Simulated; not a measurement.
**Run report: C₂H₃NSe, molecular dynamics (part 1 of 3)**

C₂H₃NSe, computed with RKS B3LYP-D4/def2-SVP.

It belongs to a series of runs on one base structure; here: dynamics from the highest image of the converged band.

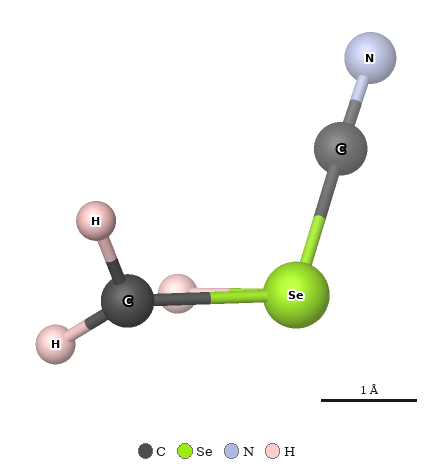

The starting structure (ball-and-stick view, seen at a tilt).

### Key numbers

| quantity | value |
| --- | --- |
| outcome | finished |
| mean temperature over the second half | 3122 K |
| trajectory | 200 steps, 100 fs |
| ensemble | nve |
| temperature in the input | 300.0 K |
| time step | 0.5 fs |
| potential energy (last step) | −68949.8402 eV |
| mean-field energy (last step) | −68949.5889 eV |
| largest force (length of the vector) (last step) | 6.422 eV/Å |
| hardware | 2 threads of Intel Xeon (Granite Rapids), 12 GiB of memory available, shared host |
| wall time | 5.3 min (CPU time 10 min) |
| peak memory | 0.21 GiB |

So short a trajectory is not equilibrated.

### The input
```yaml
crystal:
  periodic: [false, false, false]
  atoms:
    - { symbol: C, position_ang: [-0.422709, 1.309478, -0.427959] }
    - { symbol: Se, position_ang: [0.51001, 0.363786, 0.937447] }
    - { symbol: C, position_ang: [0.949521, -1.568231, 0.585013] }
    - { symbol: "N", position_ang: [1.322645, -2.64113, 0.331176] }
    - { symbol: H, position_ang: [0.066318, 1.394737, -1.406092] }
    - { symbol: H, position_ang: [-1.515278, 1.205315, -0.433929] }
    - { symbol: H, position_ang: [-0.849209, -0.131854, 0.368544] }
basis:
  gaussian: { orbitals: def2-SVP }
hamiltonian:
  xc: b3lyp
  dispersion: d4
md:
  timestep: 0.5
  n_steps: 200
  ensemble: nve
  temperature: 300.0
  initial_velocities: maxwell_boltzmann
  seed: 10034
```

Launch command:
```bash
dft run input.yaml --threads 2 --pin off --max-ram 3072MiB --backend cpu --events-out ev --progress --plain --runs-dir out
```

### Output
```
Engine: dft, x86_64-unknown-linux-gnu
Functional definition: B3LYP
  parameter a0 = 0.2
  parameter ax = 0.72
  parameter ac = 0.81
  exchange = (1 - a0 - ax)*slater_x + ax*b88_x + a0*exact_x
  correlation = (1 - ac)*vwn_rpa_c + ac*lyp_c
984 factors; integrals over basis functions are off by at most 3.8e-4 eV
mean field evaluation 1: about -68937.1215 eV, gradient 6.5e1 eV
mean field evaluation 2: about -68888.3462 eV, gradient 1.5e2 eV
mean field evaluation 4: about -68946.7386 eV, gradient 2.0e1 eV
mean field evaluation 8: about -68947.6417 eV, gradient 5.7e-1 eV
mean field evaluation 16: about -68947.6695 eV, gradient 1.2e-4 eV
mean field -68947.66952437 eV, -2533.7801206116 hartree, gradient 1.6e-5 eV, S^2 0.000000; 0 other end points of the search recorded, 0 dependent functions left out
the calculation of the forces begins
reference -68947.66973392 eV, -2533.7801283126 hartree; 28, 28 occupied and 61, 61 virtual orbitals, 984 factors
md step     0: t =     0.00 fs  T =   300.0 K  F+E_penalty+E_count = -68947.89566601 eV  E_kin = 0.193890 eV  conserved = -68947.70177602 eV  (29 SCF iters)
these checks for a lower state are left out or cut short: starts, cluster_reference, orbital_swaps, neighbouring_geometries, increment
984 factors; integrals over basis functions are off by at most 4.0e-4 eV
mean field -68947.66566593 eV, -2533.7799788168 hartree, gradient 2.0e-5 eV, S^2 0.000000; 0 other end points of the search recorded, 0 dependent functions left out
the calculation of the forces begins
reference -68947.66587538 eV, -2533.7799865139 hartree; 28, 28 occupied and 61, 61 virtual orbitals, 984 factors
md step     1: t =     0.50 fs  T =   294.3 K  F+E_penalty+E_count = -68947.89189502 eV  E_kin = 0.190200 eV  conserved = -68947.70169545 eV  (34 SCF iters, 3 dispersion substeps)
[... from here on the SCF iterations and repeated set-up lines of each step are left out, up to the last step ...]
md step     2: t =     1.00 fs  T =   279.1 K  F+E_penalty+E_count = -68947.88188629 eV  E_kin = 0.180362 eV  conserved = -68947.70152386 eV  (34 SCF iters, 3 dispersion substeps)
md step     3: t =     1.50 fs  T =   258.3 K  F+E_penalty+E_count = -68947.86828286 eV  E_kin = 0.166966 eV  conserved = -68947.70131708 eV  (35 SCF iters, 3 dispersion substeps)
md step     4: t =     2.00 fs  T =   237.0 K  F+E_penalty+E_count = -68947.85432486 eV  E_kin = 0.153197 eV  conserved = -68947.70112795 eV  (34 SCF iters, 3 dispersion substeps)
md step     5: t =     2.50 fs  T =   219.7 K  F+E_penalty+E_count = -68947.84300039 eV  E_kin = 0.142003 eV  conserved = -68947.70099741 eV  (34 SCF iters, 3 dispersion substeps)
md step     6: t =     3.00 fs  T =   209.5 K  F+E_penalty+E_count = -68947.83638158 eV  E_kin = 0.135432 eV  conserved = -68947.70094996 eV  (34 SCF iters, 3 dispersion substeps)
md step     7: t =     3.50 fs  T =   207.7 K  F+E_penalty+E_count = -68947.83522323 eV  E_kin = 0.134231 eV  conserved = -68947.70099261 eV  (35 SCF iters, 3 dispersion substeps)
md step     8: t =     4.00 fs  T =   213.1 K  F+E_penalty+E_count = -68947.83884976 eV  E_kin = 0.137735 eV  conserved = -68947.70111426 eV  (34 SCF iters, 3 dispersion substeps)
md step     9: t =     4.50 fs  T =   222.9 K  F+E_penalty+E_count = -68947.84534318 eV  E_kin = 0.144058 eV  conserved = -68947.70128504 eV  (35 SCF iters, 3 dispersion substeps)
md step    10: t =     5.00 fs  T =   233.0 K  F+E_penalty+E_count = -68947.85203565 eV  E_kin = 0.150578 eV  conserved = -68947.70145764 eV  (34 SCF iters, 3 dispersion substeps)
md step    11: t =     5.50 fs  T =   239.4 K  F+E_penalty+E_count = -68947.85627251 eV  E_kin = 0.154698 eV  conserved = -68947.70157415 eV  (35 SCF iters, 3 dispersion substeps)
md step    12: t =     6.00 fs  T =   239.4 K  F+E_penalty+E_count = -68947.85632400 eV  E_kin = 0.154743 eV  conserved = -68947.70158100 eV  (35 SCF iters, 3 dispersion substeps)
md step    13: t =     6.50 fs  T =   233.2 K  F+E_penalty+E_count = -68947.85219602 eV  E_kin = 0.150742 eV  conserved = -68947.70145385 eV  (34 SCF iters, 3 dispersion substeps)
md step    14: t =     7.00 fs  T =   224.0 K  F+E_penalty+E_count = -68947.84597417 eV  E_kin = 0.144757 eV  conserved = -68947.70121719 eV  (34 SCF iters, 3 dispersion substeps)
md step    15: t =     7.50 fs  T =   217.3 K  F+E_penalty+E_count = -68947.84139499 eV  E_kin = 0.140444 eV  conserved = -68947.70095065 eV  (34 SCF iters, 3 dispersion substeps)
md step    16: t =     8.00 fs  T =   219.5 K  F+E_penalty+E_count = -68947.84261760 eV  E_kin = 0.141862 eV  conserved = -68947.70075555 eV  (34 SCF iters, 3 dispersion substeps)
md step    17: t =     8.50 fs  T =   235.1 K  F+E_penalty+E_count = -68947.85267521 eV  E_kin = 0.151972 eV  conserved = -68947.70070351 eV  (30 SCF iters, 3 dispersion substeps)
md step    18: t =     9.00 fs  T =   265.5 K  F+E_penalty+E_count = -68947.87239265 eV  E_kin = 0.171599 eV  conserved = -68947.70079356 eV  (34 SCF iters, 3 dispersion substeps)
md step    19: t =     9.50 fs  T =   308.6 K  F+E_penalty+E_count = -68947.90039668 eV  E_kin = 0.199442 eV  conserved = -68947.70095452 eV  (34 SCF iters, 3 dispersion substeps)
md step    20: t =    10.00 fs  T =   360.7 K  F+E_penalty+E_count = -68947.93420538 eV  E_kin = 0.233122 eV  conserved = -68947.70108317 eV  (34 SCF iters, 3 dispersion substeps)
md step    21: t =    10.50 fs  T =   418.8 K  F+E_penalty+E_count = -68947.97179525 eV  E_kin = 0.270697 eV  conserved = -68947.70109816 eV  (34 SCF iters, 3 dispersion substeps)
md step    22: t =    11.00 fs  T =   482.6 K  F+E_penalty+E_count = -68948.01287715 eV  E_kin = 0.311910 eV  conserved = -68947.70096702 eV  (34 SCF iters, 3 dispersion substeps)
md step    23: t =    11.50 fs  T =   555.1 K  F+E_penalty+E_count = -68948.05944368 eV  E_kin = 0.358739 eV  conserved = -68947.70070476 eV  (34 SCF iters, 3 dispersion substeps)
md step    24: t =    12.00 fs  T =   642.5 K  F+E_penalty+E_count = -68948.11557511 eV  E_kin = 0.415219 eV  conserved = -68947.70035624 eV  (32 SCF iters, 3 dispersion substeps)
md step    25: t =    12.50 fs  T =   753.1 K  F+E_penalty+E_count = -68948.18672997 eV  E_kin = 0.486748 eV  conserved = -68947.69998152 eV  (32 SCF iters, 3 dispersion substeps)
md step    26: t =    13.00 fs  T =   895.9 K  F+E_penalty+E_count = -68948.27869863 eV  E_kin = 0.579049 eV  conserved = -68947.69964951 eV  (32 SCF iters, 3 dispersion substeps)
md step    27: t =    13.50 fs  T =  1078.5 K  F+E_penalty+E_count = -68948.39644284 eV  E_kin = 0.697019 eV  conserved = -68947.69942380 eV  (32 SCF iters, 3 dispersion substeps)
md step    28: t =    14.00 fs  T =  1307.3 K  F+E_penalty+E_count = -68948.54424935 eV  E_kin = 0.844895 eV  conserved = -68947.69935482 eV  (32 SCF iters, 3 dispersion substeps)
md step    29: t =    14.50 fs  T =  1587.7 K  F+E_penalty+E_count = -68948.72574308 eV  E_kin = 1.026155 eV  conserved = -68947.69958813 eV  (32 SCF iters, 3 dispersion substeps)
md step    30: t =    15.00 fs  T =  1917.1 K  F+E_penalty+E_count = -68948.93926676 eV  E_kin = 1.239013 eV  conserved = -68947.70025387 eV  (32 SCF iters, 3 dispersion substeps)
md step    31: t =    15.50 fs  T =  2282.1 K  F+E_penalty+E_count = -68949.17635153 eV  E_kin = 1.474953 eV  conserved = -68947.70139861 eV  (32 SCF iters, 3 dispersion substeps)
md step    32: t =    16.00 fs  T =  2660.7 K  F+E_penalty+E_count = -68949.42245398 eV  E_kin = 1.719581 eV  conserved = -68947.70287342 eV  (32 SCF iters, 3 dispersion substeps)
md step    33: t =    16.50 fs  T =  3025.1 K  F+E_penalty+E_count = -68949.65926232 eV  E_kin = 1.955098 eV  conserved = -68947.70416436 eV  (32 SCF iters, 3 dispersion substeps)
md step    34: t =    17.00 fs  T =  3353.2 K  F+E_penalty+E_count = -68949.87162916 eV  E_kin = 2.167157 eV  conserved = -68947.70447188 eV  (31 SCF iters, 3 dispersion substeps)
md step    35: t =    17.50 fs  T =  3643.0 K  F+E_penalty+E_count = -68950.05781054 eV  E_kin = 2.354442 eV  conserved = -68947.70336888 eV  (32 SCF iters, 3 dispersion substeps)
md step    36: t =    18.00 fs  T =  3918.1 K  F+E_penalty+E_count = -68950.23399210 eV  E_kin = 2.532248 eV  conserved = -68947.70174420 eV  (28 SCF iters, 3 dispersion substeps)
md step    37: t =    18.50 fs  T =  4209.1 K  F+E_penalty+E_count = -68950.42181777 eV  E_kin = 2.720319 eV  conserved = -68947.70149829 eV  (32 SCF iters, 3 dispersion substeps)
md step    38: t =    19.00 fs  T =  4519.4 K  F+E_penalty+E_count = -68950.62432248 eV  E_kin = 2.920892 eV  conserved = -68947.70343067 eV  (32 SCF iters, 3 dispersion substeps)
md step    39: t =    19.50 fs  T =  4812.3 K  F+E_penalty+E_count = -68950.81639130 eV  E_kin = 3.110177 eV  conserved = -68947.70621399 eV  (32 SCF iters, 3 dispersion substeps)
md step    40: t =    20.00 fs  T =  5034.4 K  F+E_penalty+E_count = -68950.96180490 eV  E_kin = 3.253705 eV  conserved = -68947.70809940 eV  (32 SCF iters, 3 dispersion substeps)
md step    41: t =    20.50 fs  T =  5148.9 K  F+E_penalty+E_count = -68951.03628744 eV  E_kin = 3.327745 eV  conserved = -68947.70854262 eV  (32 SCF iters, 3 dispersion substeps)
md step    42: t =    21.00 fs  T =  5148.8 K  F+E_penalty+E_count = -68951.03565940 eV  E_kin = 3.327677 eV  conserved = -68947.70798192 eV  (32 SCF iters, 3 dispersion substeps)
md step    43: t =    21.50 fs  T =  5049.6 K  F+E_penalty+E_count = -68950.97053784 eV  E_kin = 3.263531 eV  conserved = -68947.70700709 eV  (32 SCF iters, 3 dispersion substeps)
md step    44: t =    22.00 fs  T =  4877.3 K  F+E_penalty+E_count = -68950.85819702 eV  E_kin = 3.152220 eV  conserved = -68947.70597737 eV  (33 SCF iters, 3 dispersion substeps)
md step    45: t =    22.50 fs  T =  4660.5 K  F+E_penalty+E_count = -68950.71712990 eV  E_kin = 3.012082 eV  conserved = -68947.70504813 eV  (33 SCF iters, 3 dispersion substeps)
md step    46: t =    23.00 fs  T =  4425.0 K  F+E_penalty+E_count = -68950.56415604 eV  E_kin = 2.859889 eV  conserved = -68947.70426673 eV  (33 SCF iters, 3 dispersion substeps)
md step    47: t =    23.50 fs  T =  4192.1 K  F+E_penalty+E_count = -68950.41299477 eV  E_kin = 2.709383 eV  conserved = -68947.70361176 eV  (33 SCF iters, 3 dispersion substeps)
md step    48: t =    24.00 fs  T =  3979.1 K  F+E_penalty+E_count = -68950.27473657 eV  E_kin = 2.571667 eV  conserved = -68947.70306921 eV  (32 SCF iters, 3 dispersion substeps)
md step    49: t =    24.50 fs  T =  3800.1 K  F+E_penalty+E_count = -68950.15866027 eV  E_kin = 2.455992 eV  conserved = -68947.70266856 eV  (32 SCF iters, 3 dispersion substeps)
md step    50: t =    25.00 fs  T =  3665.9 K  F+E_penalty+E_count = -68950.07171473 eV  E_kin = 2.369254 eV  conserved = -68947.70246077 eV  (33 SCF iters, 3 dispersion substeps)
md step    51: t =    25.50 fs  T =  3581.9 K  F+E_penalty+E_count = -68950.01752612 eV  E_kin = 2.315004 eV  conserved = -68947.70252174 eV  (33 SCF iters, 3 dispersion substeps)
md step    52: t =    26.00 fs  T =  3547.0 K  F+E_penalty+E_count = -68949.99537126 eV  E_kin = 2.292407 eV  conserved = -68947.70296389 eV  (34 SCF iters, 3 dispersion substeps)
md step    53: t =    26.50 fs  T =  3550.6 K  F+E_penalty+E_count = -68949.99874582 eV  E_kin = 2.294756 eV  conserved = -68947.70398992 eV  (34 SCF iters, 3 dispersion substeps)
md step    54: t =    27.00 fs  T =  3568.3 K  F+E_penalty+E_count = -68950.01206461 eV  E_kin = 2.306202 eV  conserved = -68947.70586266 eV  (29 SCF iters, 3 dispersion substeps)
md step    55: t =    27.50 fs  T =  3556.2 K  F+E_penalty+E_count = -68950.00709456 eV  E_kin = 2.298396 eV  conserved = -68947.70869860 eV  (32 SCF iters, 3 dispersion substeps)
md step    56: t =    28.00 fs  T =  3452.0 K  F+E_penalty+E_count = -68949.94309583 eV  E_kin = 2.231033 eV  conserved = -68947.71206255 eV  (32 SCF iters, 3 dispersion substeps)
md step    57: t =    28.50 fs  T =  3189.8 K  F+E_penalty+E_count = -68949.77581983 eV  E_kin = 2.061572 eV  conserved = -68947.71424804 eV  (32 SCF iters, 3 dispersion substeps)
md step    58: t =    29.00 fs  T =  2742.9 K  F+E_penalty+E_count = -68949.48482578 eV  E_kin = 1.772758 eV  conserved = -68947.71206761 eV  (32 SCF iters, 3 dispersion substeps)
md step    59: t =    29.50 fs  T =  2188.6 K  F+E_penalty+E_count = -68949.11815117 eV  E_kin = 1.414521 eV  conserved = -68947.70362992 eV  (32 SCF iters, 3 dispersion substeps)
md step    60: t =    30.00 fs  T =  1727.9 K  F+E_penalty+E_count = -68948.81063789 eV  E_kin = 1.116742 eV  conserved = -68947.69389625 eV  (33 SCF iters, 3 dispersion substeps)
md step    61: t =    30.50 fs  T =  1568.7 K  F+E_penalty+E_count = -68948.70622277 eV  E_kin = 1.013820 eV  conserved = -68947.69240312 eV  (33 SCF iters, 3 dispersion substeps)
md step    62: t =    31.00 fs  T =  1745.5 K  F+E_penalty+E_count = -68948.82798576 eV  E_kin = 1.128102 eV  conserved = -68947.69988406 eV  (33 SCF iters, 3 dispersion substeps)
md step    63: t =    31.50 fs  T =  2104.0 K  F+E_penalty+E_count = -68949.06746369 eV  E_kin = 1.359798 eV  conserved = -68947.70766551 eV  (33 SCF iters, 3 dispersion substeps)
md step    64: t =    32.00 fs  T =  2461.2 K  F+E_penalty+E_count = -68949.30136646 eV  E_kin = 1.590660 eV  conserved = -68947.71070614 eV  (32 SCF iters, 3 dispersion substeps)
md step    65: t =    32.50 fs  T =  2722.5 K  F+E_penalty+E_count = -68949.46982957 eV  E_kin = 1.759545 eV  conserved = -68947.71028414 eV  (32 SCF iters, 3 dispersion substeps)
md step    66: t =    33.00 fs  T =  2875.0 K  F+E_penalty+E_count = -68949.56695904 eV  E_kin = 1.858100 eV  conserved = -68947.70885944 eV  (34 SCF iters, 3 dispersion substeps)
md step    67: t =    33.50 fs  T =  2938.6 K  F+E_penalty+E_count = -68949.60687875 eV  E_kin = 1.899223 eV  conserved = -68947.70765552 eV  (34 SCF iters, 3 dispersion substeps)
md step    68: t =    34.00 fs  T =  2935.5 K  F+E_penalty+E_count = -68949.60405564 eV  E_kin = 1.897182 eV  conserved = -68947.70687352 eV  (34 SCF iters, 3 dispersion substeps)
md step    69: t =    34.50 fs  T =  2881.6 K  F+E_penalty+E_count = -68949.56862966 eV  E_kin = 1.862365 eV  conserved = -68947.70626501 eV  (35 SCF iters, 3 dispersion substeps)
md step    70: t =    35.00 fs  T =  2790.2 K  F+E_penalty+E_count = -68949.50886856 eV  E_kin = 1.803316 eV  conserved = -68947.70555259 eV  (35 SCF iters, 3 dispersion substeps)
md step    71: t =    35.50 fs  T =  2676.8 K  F+E_penalty+E_count = -68949.43463399 eV  E_kin = 1.730019 eV  conserved = -68947.70461487 eV  (35 SCF iters, 3 dispersion substeps)
md step    72: t =    36.00 fs  T =  2561.9 K  F+E_penalty+E_count = -68949.35927113 eV  E_kin = 1.655750 eV  conserved = -68947.70352067 eV  (30 SCF iters, 3 dispersion substeps)
md step    73: t =    36.50 fs  T =  2470.2 K  F+E_penalty+E_count = -68949.29894302 eV  E_kin = 1.596473 eV  conserved = -68947.70247028 eV  (35 SCF iters, 3 dispersion substeps)
md step    74: t =    37.00 fs  T =  2425.8 K  F+E_penalty+E_count = -68949.26951621 eV  E_kin = 1.567826 eV  conserved = -68947.70169035 eV  (35 SCF iters, 3 dispersion substeps)
md step    75: t =    37.50 fs  T =  2446.9 K  F+E_penalty+E_count = -68949.28283101 eV  E_kin = 1.581454 eV  conserved = -68947.70137680 eV  (35 SCF iters, 3 dispersion substeps)
md step    76: t =    38.00 fs  T =  2540.6 K  F+E_penalty+E_count = -68949.34366794 eV  E_kin = 1.641981 eV  conserved = -68947.70168736 eV  (35 SCF iters, 3 dispersion substeps)
md step    77: t =    38.50 fs  T =  2699.6 K  F+E_penalty+E_count = -68949.44746400 eV  E_kin = 1.744736 eV  conserved = -68947.70272768 eV  (35 SCF iters, 3 dispersion substeps)
md step    78: t =    39.00 fs  T =  2900.2 K  F+E_penalty+E_count = -68949.57885364 eV  E_kin = 1.874426 eV  conserved = -68947.70442742 eV  (35 SCF iters, 3 dispersion substeps)
md step    79: t =    39.50 fs  T =  3105.3 K  F+E_penalty+E_count = -68949.71322148 eV  E_kin = 2.006958 eV  conserved = -68947.70626319 eV  (35 SCF iters, 3 dispersion substeps)
md step    80: t =    40.00 fs  T =  3277.3 K  F+E_penalty+E_count = -68949.82518753 eV  E_kin = 2.118144 eV  conserved = -68947.70704342 eV  (33 SCF iters, 3 dispersion substeps)
md step    81: t =    40.50 fs  T =  3404.8 K  F+E_penalty+E_count = -68949.90592671 eV  E_kin = 2.200521 eV  conserved = -68947.70540548 eV  (32 SCF iters, 3 dispersion substeps)
md step    82: t =    41.00 fs  T =  3526.0 K  F+E_penalty+E_count = -68949.98058353 eV  E_kin = 2.278869 eV  conserved = -68947.70171498 eV  (32 SCF iters, 3 dispersion substeps)
md step    83: t =    41.50 fs  T =  3714.5 K  F+E_penalty+E_count = -68950.10018260 eV  E_kin = 2.400707 eV  conserved = -68947.69947538 eV  (32 SCF iters, 3 dispersion substeps)
md step    84: t =    42.00 fs  T =  4010.4 K  F+E_penalty+E_count = -68950.29395285 eV  E_kin = 2.591930 eV  conserved = -68947.70202285 eV  (32 SCF iters, 3 dispersion substeps)
md step    85: t =    42.50 fs  T =  4363.4 K  F+E_penalty+E_count = -68950.52762525 eV  E_kin = 2.820084 eV  conserved = -68947.70754102 eV  (32 SCF iters, 3 dispersion substeps)
md step    86: t =    43.00 fs  T =  4666.3 K  F+E_penalty+E_count = -68950.72727069 eV  E_kin = 3.015817 eV  conserved = -68947.71145397 eV  (31 SCF iters, 3 dispersion substeps)
md step    87: t =    43.50 fs  T =  4836.9 K  F+E_penalty+E_count = -68950.83826574 eV  E_kin = 3.126108 eV  conserved = -68947.71215770 eV  (31 SCF iters, 3 dispersion substeps)
md step    88: t =    44.00 fs  T =  4854.1 K  F+E_penalty+E_count = -68950.84826248 eV  E_kin = 3.137215 eV  conserved = -68947.71104765 eV  (31 SCF iters, 3 dispersion substeps)
md step    89: t =    44.50 fs  T =  4736.2 K  F+E_penalty+E_count = -68950.77057241 eV  E_kin = 3.061015 eV  conserved = -68947.70955744 eV  (32 SCF iters, 3 dispersion substeps)
md step    90: t =    45.00 fs  T =  4512.4 K  F+E_penalty+E_count = -68950.62468738 eV  E_kin = 2.916365 eV  conserved = -68947.70832192 eV  (32 SCF iters, 3 dispersion substeps)
md step    91: t =    45.50 fs  T =  4208.1 K  F+E_penalty+E_count = -68950.42724212 eV  E_kin = 2.719676 eV  conserved = -68947.70756626 eV  (28 SCF iters, 3 dispersion substeps)
md step    92: t =    46.00 fs  T =  3839.4 K  F+E_penalty+E_count = -68950.18845435 eV  E_kin = 2.481378 eV  conserved = -68947.70707671 eV  (33 SCF iters, 3 dispersion substeps)
md step    93: t =    46.50 fs  T =  3415.7 K  F+E_penalty+E_count = -68949.91389978 eV  E_kin = 2.207595 eV  conserved = -68947.70630512 eV  (33 SCF iters, 3 dispersion substeps)
md step    94: t =    47.00 fs  T =  2952.4 K  F+E_penalty+E_count = -68949.61310113 eV  E_kin = 1.908140 eV  conserved = -68947.70496161 eV  (33 SCF iters, 3 dispersion substeps)
md step    95: t =    47.50 fs  T =  2478.4 K  F+E_penalty+E_count = -68949.30499250 eV  E_kin = 1.601779 eV  conserved = -68947.70321319 eV  (33 SCF iters, 3 dispersion substeps)
md step    96: t =    48.00 fs  T =  2033.6 K  F+E_penalty+E_count = -68949.01576305 eV  E_kin = 1.314314 eV  conserved = -68947.70144903 eV  (33 SCF iters, 3 dispersion substeps)
md step    97: t =    48.50 fs  T =  1659.4 K  F+E_penalty+E_count = -68948.77241946 eV  E_kin = 1.072465 eV  conserved = -68947.69995400 eV  (33 SCF iters, 3 dispersion substeps)
md step    98: t =    49.00 fs  T =  1391.1 K  F+E_penalty+E_count = -68948.59793500 eV  E_kin = 0.899084 eV  conserved = -68947.69885118 eV  (34 SCF iters, 3 dispersion substeps)
md step    99: t =    49.50 fs  T =  1255.6 K  F+E_penalty+E_count = -68948.50962279 eV  E_kin = 0.811477 eV  conserved = -68947.69814609 eV  (33 SCF iters, 3 dispersion substeps)
```
